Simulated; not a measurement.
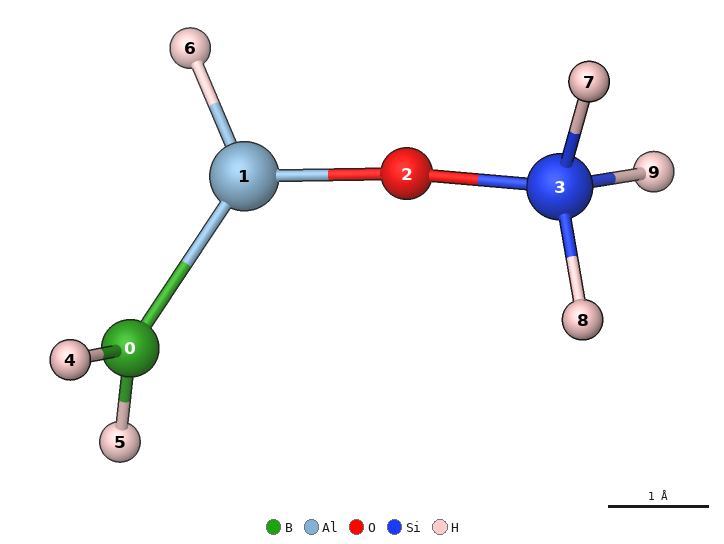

The structure as it stands in the input. Atoms are numbered from 0, in the order of the input.

Input file:

```yaml
crystal:
  periodic: [false, false, false]
  atoms:
    - {symbol: B, position_ang: [-1.734565, 1.840041, 0.032452]}
    - {symbol: Al, position_ang: [0.290455, 1.285373, 0.337043]}
    - {symbol: O, position_ang: [0.716548, -0.329591, 0.077600]}
    - {symbol: Si, position_ang: [0.957987, -1.906842, -0.210200]}
    - {symbol: H, position_ang: [-2.558611, 1.791376, 0.902856]}
    - {symbol: H, position_ang: [-2.148260, 2.233360, -1.022681]}
    - {symbol: H, position_ang: [1.455302, 2.264707, 0.791931]}
    - {symbol: H, position_ang: [1.408613, -2.591480, 1.031104]}
    - {symbol: H, position_ang: [-0.300018, -2.553288, -0.676196]}
    - {symbol: H, position_ang: [1.995751, -2.084755, -1.260809]}
basis:
  gaussian: {orbitals: def2-SVP}
hamiltonian: {xc: {name: PBE}, dispersion: d3bj}
md: {timestep: 2 fs, n_steps: 20, ensemble: nvt_langevin, temperature: 700, initial_velocities: maxwell_boltzmann, friction: 0.01, seed: 834}
```

Command:

```sh
dft run in.yaml --threads 2 --pin off --events-out ev --progress --plain --max-ram 4352MiB
```

Result (its end):

```
mean field -17277.31039841 eV, -634.9294461599 hartree, gradient 7.3e-6 eV, S^2 0.000000; 1 other end points of the search recorded, 0 dependent functions left out
the calculation of the forces begins
reference -17277.31044560 eV, -634.9294478941 hartree; 23, 23 occupied and 71, 71 virtual orbitals, 1034 factors
md step    20: t =    40.00 fs  T =   528.4 K  F+E_penalty+E_count = -17277.47394189 eV  E_kin = 0.683058 eV  (26 SCF iters, 3 dispersion substeps)
Total energy: -17277.47398908 eV, -634.9354580062 hartree
Atom 0 at    -1.901223     1.785715    -0.102822 Å, force     2.012470     0.774189    -0.883992 eV/Å
Atom 1 at     0.225364     1.298896     0.245047 Å, force    -0.168694    -0.585532    -0.178188 eV/Å
Atom 2 at     0.493157    -0.419211    -0.134944 Å, force    -0.345949     1.009443     0.053431 eV/Å
Atom 3 at     1.023042    -1.960739     0.062933 Å, force     1.221315    -2.213917     1.409919 eV/Å
Atom 4 at    -2.697143     1.067417     0.324304 Å, force    -1.279714    -0.807838     0.709923 eV/Å
Atom 5 at    -2.211316     2.642292    -0.921578 Å, force    -0.126417    -0.068715     0.214101 eV/Å
Atom 6 at     1.559412     2.147804     0.675131 Å, force    -0.402302    -0.218429    -0.093020 eV/Å
Atom 7 at     1.375862    -2.282698     1.622965 Å, force    -0.378450     0.510480    -1.332197 eV/Å
Atom 8 at     0.064750    -3.191530    -0.257480 Å, force     0.406948     1.246854    -0.094977 eV/Å
Atom 9 at     2.390976    -2.258792    -0.656940 Å, force    -0.939208     0.353464     0.195000 eV/Å
Dipole moment:    -0.229804     0.349584    -0.002100 e Å
```

The calculation finished and met its thresholds.

Timing: the run behind this (10 atoms in its input) took 27 s of wall time on 2 threads of Arm Neoverse V2. The host was shared, and the program was a development build.
